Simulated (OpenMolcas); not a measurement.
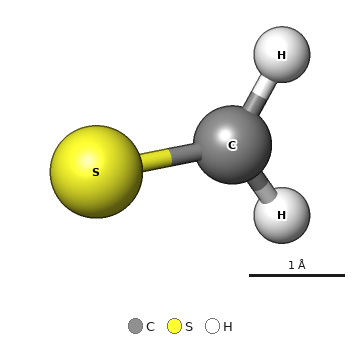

Figure 1. The structure (ball-and-stick view, seen at a tilt). Bond lengths as drawn: C–H 1.09 Å and C–S 1.60 Å.

## Single-point calculation of CH2S

The run: single-point calculation of CH2S, multiplicity 3. Method and program: CASPT2/def2-TZVPP (OpenMolcas 26.06).

The geometry is that of the parent species in another charge or spin state. The geometry comes from this level: PBE0-D4/def2-TZVP.

### Input file
```
>>> EXPORT MOLCAS_PRINT=2
&GATEWAY
BasLib=$CurrDir
Coord
4
angstrom
C       -0.096100      -0.033540      -0.040190
S        1.308390       0.456540       0.547110
H       -0.972060      -0.177290       0.593080
H       -0.240220      -0.245710      -1.100000
Basis=def2-TZVPP
Group=NoSym
&SEWARD
&RASSCF
FileOrb=$CurrDir/step2.RasOrb
Spin=3
Nactel=12 0 0
Inactive=6
Ras2=10
OrbListing=Nothing
&CASPT2
IPEA=0
Imaginary=0.1
Frozen=6
```

Machine: 1 thread of Intel Xeon @ 2.50GHz (Skylake/Cascade Lake), 160 GiB of memory available, shared host.

Launch command:
```bash
export MOLCAS_MEM=1860
pymolcas step4.input > step4.log
```

### What the program printed
```
--- Start Module: gateway ---

                                              &GATEWAY

                       available to each process: 1.9 GB of memory, 1 thread

 Basis Set     1 Label: C.DEF2-TZVPP
 Basis set is read from library:.
 basistype.tbl is not found

 Basis Set     2 Label: S.DEF2-TZVPP
 Basis set is read from library:.
 basistype.tbl is not found

 Basis Set     3 Label: H.DEF2-TZVPP
 Basis set is read from library:.
 basistype.tbl is not found

++    Symmetry information:
      ---------------------

                    Character Table for C1

                             E
                    a        1  x, y, xy, Rz, z, xz, Ry, yz, Rx, I
--

++    Basis set information:
      ----------------------

      Basis set label: C.DEF2-TZVPP.........

      Electronic valence basis set:
      ------------------
      Associated Effective Charge   6.000000 au
      Associated Actual Charge      6.000000 au
      Nuclear Model: Point charge

      Shell  nPrim  nBasis  Cartesian Spherical Contaminant
         s      11       5        X
         p       6       3        X
         d       2       2                 X
         f       1       1                 X

      Basis set label: S.DEF2-TZVPP.........

      Electronic valence basis set:
      ------------------
      Associated Effective Charge  16.000000 au
      Associated Actual Charge     16.000000 au
      Nuclear Model: Point charge

      Shell  nPrim  nBasis  Cartesian Spherical Contaminant
         s      14       5        X
         p       9       5        X
         d       3       3                 X
         f       1       1                 X

      Basis set label: H.DEF2-TZVPP.........

      Electronic valence basis set:
      ------------------
      Associated Effective Charge   1.000000 au
      Associated Actual Charge      1.000000 au
      Nuclear Model: Point charge

      Shell  nPrim  nBasis  Cartesian Spherical Contaminant
         s       5       3        X
         p       2       2        X
         d       1       1                 X
--

++    Molecular structure info:
      -------------------------

                    ************************************************
                    **** Cartesian Coordinates / bohr, angstrom ****
                    ************************************************

     Center  Label                x              y              z                     x              y              z
        1      C1              -0.181603      -0.063381      -0.075948             -0.096100      -0.033540      -0.040190
        2      S2               2.472499       0.862736       1.033888              1.308390       0.456540       0.547110
        3      H3              -1.836927      -0.335030       1.120759             -0.972060      -0.177290       0.593080
        4      H4              -0.453950      -0.464325      -2.078699             -0.240220      -0.245710      -1.100000

                    ***************************************
                    *    InterNuclear Distances / bohr    *
                    ***************************************

               1 C1            2 S2            3 H3            4 H4
    1 C1       0.000000
    2 S2       3.022198        0.000000
    3 H3       2.060582        4.473627        0.000000
    4 H4       2.060568        4.473632        3.487961        0.000000

                    *******************************************
                    *    InterNuclear Distances / angstrom    *
                    *******************************************

               1 C1            2 S2            3 H3            4 H4
    1 C1       0.000000
    2 S2       1.599279        0.000000
    3 H3       1.090413        2.367342        0.000000
    4 H4       1.090405        2.367344        1.845749        0.000000

                    **************************************
                    *    Valence Bond Angles / degree    *
                    **************************************
                          Atom centers                 Phi
                      3 H3       1 C1       4 H4       115.64
--

            Nuclear Potential Energy             45.02830187 au

--- Stop Module: gateway /rc=_RC_ALL_IS_WELL_ ---

--- Start Module: seward ---

                                              &SEWARD

                       available to each process: 1.9 GB of memory, 1 thread

               SEWARD will generate:
                  Multipole Moment integrals up to order  2
                  Kinetic Energy integrals
                  Nuclear Attraction integrals (point charge)
                  One-Electron Hamiltonian integrals
                  Velocity integrals
                  Orbital angular momentum around (  1.6214   0.5657   0.6780 )
                  Velocity quadrupole around (  1.6214   0.5657   0.6780 )
                  Two-Electron Repulsion integrals

                   Integrals are discarded if absolute value <: 1.00E-14
                   Integral cutoff threshold is set to       <: 1.00E-16

            Nuclear Potential Energy             45.02830187 au

      Basis set specifications :
      Symmetry species         a
      Basis functions          101

--- Stop Module: seward /rc=_RC_ALL_IS_WELL_ ---
--- Module seward spent 4 seconds ---

--- Start Module: rasscf ---

                                              &RASSCF

                       available to each process: 1.9 GB of memory, 1 thread

      Header of the ONEINT file:
      --------------------------

      OrdInt status: non-squared

      Cartesian coordinates in angstrom:
      -----------------------------------------------------
      No.  Label        X            Y            Z
      -----------------------------------------------------
       1   C1        -0.09610000  -0.03354000  -0.04019000
       2   S2         1.30839000   0.45654000   0.54711000
       3   H3        -0.97206000  -0.17729000   0.59308000
       4   H4        -0.24022000  -0.24571000  -1.10000000
      -----------------------------------------------------
      Nuclear repulsion energy =   45.02830187

++    Wave function specifications:
      -----------------------------

      Number of closed shell electrons          12
      Number of electrons in active shells      12
      Max number of holes in RAS1 space          0
      Max nr of electrons in RAS3 space          0
      Number of inactive orbitals                6
      Number of active orbitals                 10
      Number of secondary orbitals              85
      Spin quantum number                      1.0
      State symmetry                             1
--

++    Orbital specifications:
      -----------------------

      Symmetry species                           1
                                                 a
      Frozen orbitals                            0
      Inactive orbitals                          6
      Active orbitals                           10
      RAS1 orbitals                              0
      RAS2 orbitals                             10
      RAS3 orbitals                              0
      Secondary orbitals                        85
      Deleted orbitals                           0
      Number of basis functions                101
--

++    CI expansion specifications:
      ----------------------------

      Number of CSFs                         20790
      Number of determinants                 30240
      Number of root(s) required                 1
      Root chosen for geometry opt.              1
      CI root used                               1

      highest root included in the CI            1
      max. size of the explicit Hamiltonian    200
--

++    Optimization specifications:
      ----------------------------

      RASSCF algorithm: Conventional
      Maximum number of macro iterations       200
      Maximum number of SX iterations          100
      Threshold for RASSCF energy            1.000E-08
      Threshold for max MO rotation          1.000E-01
      Threshold for max BLB element          1.000E-04
      Level shift parameter                  5.000E-01
      Make Quasi-Newton update
--

      The MO-coefficients are taken from the file:
      step2.RasOrb
      Title: RASSCF average (pseudo-natural) orbitals

      Total molecular charge    0.00

      ************************************************************************************************************************
      *                                            Wave function control section                                             *
      ************************************************************************************************************************

                                         RASSCF iterations: Energy and convergence statistics
                                         ----------------------------------------------------

          iter iter root      energy       change     param      element    value   shift minimum  type update hh:mm:ss
 Nr of preliminary CI iterations:   5
        1   1    4    1  -436.57255044    0.00E+00  -1.29E-04   11  25 1 -5.32E-05   0.18   0.00    SX    NO    0:00:01
        2   1    4    1  -436.57255047   -3.06E-08*  5.24E-05   11  25 1 -1.26E-05   0.18   0.00    SX    NO    0:00:00
        3   1    3    1  -436.57255047   -3.07E-09   2.20E-05   11  25 1 -5.81E-06   0.18   0.00    SX    NO    0:00:00
        4   6    4    1  -436.57255166   -1.19E-06* -8.17E-05    7  33 1 -4.21E-05   0.18   0.00    SX    NO    0:00:01
        5   3    4    1  -436.57255168   -2.06E-08* -7.87E-05    3  96 1  1.86E-05   0.18   1.54    QN   YES    0:00:00
        6   2    3    1  -436.57255168   -4.25E-09  -2.66E-05    3  96 1 -6.50E-06   0.18   1.05    QN   YES    0:00:00
      Convergence after  6 iterations
        7   1    3    1  -436.57255168   -3.50E-10  -2.66E-05    7  33 1  2.14E-06   0.18   1.05    QN   YES    0:00:00

      ************************************************************************************************************************
                                                      Wave function printout:
                       occupation of active orbitals, and spin coupling of open shells (u,d: Spin up or down)
      ************************************************************************************************************************

      Note: transformation to natural orbitals
      has been made, which may change the order of the CSFs.

      printout of CI-coefficients larger than  0.05 for root  1
      energy=    -436.572552
      conf/sym  1111111111     Coeff  Weight
             1  22222uu000  -0.97780 0.95609
           678  22022uu020   0.05973 0.00357
           997  222uuu200d   0.05317 0.00283

      Natural orbitals and occupation numbers for root  1
      sym 1:   1.996375   1.982042   1.974771   1.975841   1.988483   1.003134   1.010456   0.020579   0.020651   0.027668

      ************************************************************************************************************************
      *                                                    Final results                                                     *
      ************************************************************************************************************************

++    Final optimization conditions:
      ------------------------------

      Average CI energy                            -436.57255168
      RASSCF energy for state  1                   -436.57255168
      Super-CI energy                                -0.00000000
      RASSCF energy change                            0.00000000
      Max change in MO coefficients               3.071E-05
      Max non-diagonal density matrix element    -2.663E-05
      Maximum BLB matrix element                  2.141E-06
      (orbital pair   7,  33 in symmetry   1)
      Norm of electronic gradient            9.329E-06
--

      Final state energy(ies):
      ------------------------

::    RASSCF root number  1 Total energy:   -436.57255168
      Von Neumann Entropy (Root   1) =  1.27764

      Mulliken population analysis for root number:  1
      -----------------------------------------------

++    Molecular charges:
      ------------------

      Mulliken charges per centre
      ---------------------------

                C1      S2      H3      H4
      Total    6.2152 15.9270  0.9289  0.9289

      N-E     -0.2152  0.0730  0.0711  0.0711

      Total electronic charge=   24.000000

      Total            charge=   -0.000000
--

      Expectation values of various properties for root number:  1
      -----------------------------------------------------------

++    Molecular properties:
      ---------------------

      Charge (e):
                      =   -0.0000
      Dipole Moment (debye):
      Origin of the operator (angstrom)=    0.8580    0.2994    0.3588
                   X= -6.0510E-01               Y= -2.1112E-01               Z= -2.5303E-01           Total=  6.8901E-01
      Quadrupole Moment (debye*angstrom):
      Origin of the operator (angstrom)=    0.8580    0.2994    0.3588
                  XX= -1.8797E+01              XY=  8.0462E-01              XZ= -4.5219E-01              YY= -2.1611E+01
                  YZ=  5.0077E-01              ZZ= -1.8042E+01
      In traceless form (debye*angstrom)
                  XX=  1.0296E+00              XY=  1.2069E+00              XZ= -6.7829E-01              YY= -3.1921E+00
                  YZ=  7.5116E-01              ZZ=  2.1624E+00
--

      Mulliken spin population analysis for root number:  1
      ---------------------------------------------------

++    Molecular charges:
      ------------------

      Mulliken spin population per centre
      ---------------------------

                C1      S2      H3      H4
      Total    0.7758  1.2012  0.0115  0.0115

      Total electronic spin=    2.000000
--

      Average orbitals are written to the RASORB file
      Natural orbitals for root   1 are written to the RASORB.1 file
      Spin density orbitals for root   1 are written to the SPDORB.1 file

--- Stop Module: rasscf /rc=_RC_ALL_IS_WELL_ ---
--- Module rasscf spent 9 seconds ---

--- Start Module: caspt2 ---

                                              &CASPT2

                       available to each process: 1.9 GB of memory, 1 thread

 ###############################################################################
 ###    WARNING: User changed nr of frozen orbitals.                         ###
 ###############################################################################

++    Wave function specifications:
      -----------------------------

      Number of closed shell electrons           0
      Number of electrons in active shells      12
      Max number of holes in RAS1 space          0
      Max number of electrons in RAS3 space      0
      Number of inactive orbitals                0
      Number of active orbitals                 10
      Number of secondary orbitals              85
      Spin quantum number                      1.0
      State symmetry                             1
      Number of CSFs                         20790
      Number of CASSCF root(s) available         1
      CASPT2 state passed to geometry opt.       1
      A file JOBMIX will be created
      This is a CASSCF or RASSCF reference function
--

++    Orbital specifications:
      -----------------------

      Symmetry species                           1
                                                 a
      Frozen orbitals                            6
      Inactive orbitals                          0
      Active orbitals                           10
      Secondary orbitals                        85
      Deleted orbitals                           0
      Number of basis functions                101
--

++    CASPT2 specifications:
      ----------------------

      Type of calculation                        SS-CASPT2
      Fock operator                              state-specific
      IPEA shift                                 0.00
      Real shift                                 0.00
      Imaginary shift                            0.10
      The input orbitals will be transformed to quasi-canonical
--

--------------------------------------------------------------------------------
 Estimated memory requirements:
  POLY3 :                  3787500
  RHS:                      938550
  SIGMA :                  1054100
  PRPCTL:                        0
 Available workspace:    232409868

++ CASPT2 computation for group   1

********************************************************************************
 Multi-State initialization phase begins for group   1
--------------------------------------------------------------------------------
********************************************************************************
 Compute H0 matrices for state    1
--------------------------------------------------------------------------------
--------------------------------------------------------------------------------
 H0 matrices have been computed.

********************************************************************************
  CASPT2 EQUATION SOLUTION
--------------------------------------------------------------------------------

  Total nr of CASPT2 parameters:
   Before reduction:      446675
   After  reduction:      446675

 Variance of |WF0>:       0.9058005219

 The contributions to the second order correlation energy in atomic units.
-----------------------------------------------------------------------------------------------------------------------------
  IT.      VJTU        VJTI        ATVX        AIVX        VJAI        BVAT        BJAT        BJAI        TOTAL       RNORM
-----------------------------------------------------------------------------------------------------------------------------
   1     0.000000    0.000000   -0.093526    0.000000    0.000000   -0.163595    0.000000    0.000000   -0.257121    0.011595
   2     0.000000    0.000000   -0.094894    0.000000    0.000000   -0.163948    0.000000    0.000000   -0.258841    0.001343
   3     0.000000    0.000000   -0.094916    0.000000    0.000000   -0.163963    0.000000    0.000000   -0.258880    0.000210
   4     0.000000    0.000000   -0.094904    0.000000    0.000000   -0.163960    0.000000    0.000000   -0.258864    0.000030
   5     0.000000    0.000000   -0.094904    0.000000    0.000000   -0.163959    0.000000    0.000000   -0.258863    0.000005
-----------------------------------------------------------------------------------------------------------------------------

  FINAL CASPT2 RESULT:

      Reference energy:        -436.5725516828
      E2 (Non-variational):      -0.2588632443
      Shift correction:          -0.0005169289
      E2 (Variational):          -0.2593801732
      Total energy:            -436.8319318559
      Residual norm:              0.0000008019
      Reference weight:           0.90703

      Contributions to the CASPT2 correlation energy
      Active & Virtual Only:         -0.2588632443
      One Inactive Excited:           0.0000000000
      Two Inactive Excited:           0.0000000000

++ Denominators, etc.
--------------------------------------------------------------------------------------------------------------
 Report on small energy denominators, large coefficients, and large energy contributions.
CASE  SYMM ACTIVE-MIX  NON-ACTIVE INDICES          DENOMINATOR     RHS VALUE       COEFFICIENT     CONTRIBUTION
ATVX     1  Mu1.0001  Se1.017                       0.21134176     -0.00000000      0.00000000     -0.00000000
ATVX     1  Mu1.0005  Se1.021                       0.73229208     -0.02355677      0.03046712     -0.00071771
ATVX     1  Mu1.0048  Se1.026                       1.50407519      0.04548853     -0.02994686     -0.00136224
ATVX     1  Mu1.0087  Se1.026                       1.78162967     -0.04851473      0.02709660     -0.00131458
ATVX     1  Mu1.0024  Se1.027                       1.28461343      0.04233967     -0.03251837     -0.00137682
ATVX     1  Mu1.0051  Se1.027                       1.55814609      0.04464790     -0.02835633     -0.00126605
ATVX     1  Mu1.0005  Se1.028                       0.98942128      0.05972379     -0.05956692     -0.00355756
ATVX     1  Mu1.0050  Se1.028                       1.61543512     -0.05098547      0.03233381     -0.00164855
BVATP    1  Mu1.0008  Se1.026 Se1.026               1.88183549     -0.05437582      0.02881373     -0.00156677
BVATM    1  Mu1.0004  Se1.027 Se1.026               1.69455693      0.07097840     -0.04174310     -0.00296286
--

   (Skipping property calculation,
    use PROP keyword to activate)
--

  Total CASPT2 energies:
::    CASPT2 Root  1     Total energy:   -436.83193186

  A NEW JOBIPH FILE NAMED 'JOBMIX' IS PREPARED.
********************************************************************************
--- Stop Module: caspt2 /rc=_RC_ALL_IS_WELL_ ---
--- Module caspt2 spent 10 seconds ---

.##################.
.# Happy landing! #.
.##################.

    Timing: Wall=25.42 User=22.15 System=3.16
```

### Summary

| quantity | value |
| --- | --- |
| outcome | converged |
| total energy | −436.831932 hartree |
| CASSCF energy | −436.572552 hartree |
| basis functions | 101 |
| wall time | 26 s |
| peak memory | 0.57 GiB |
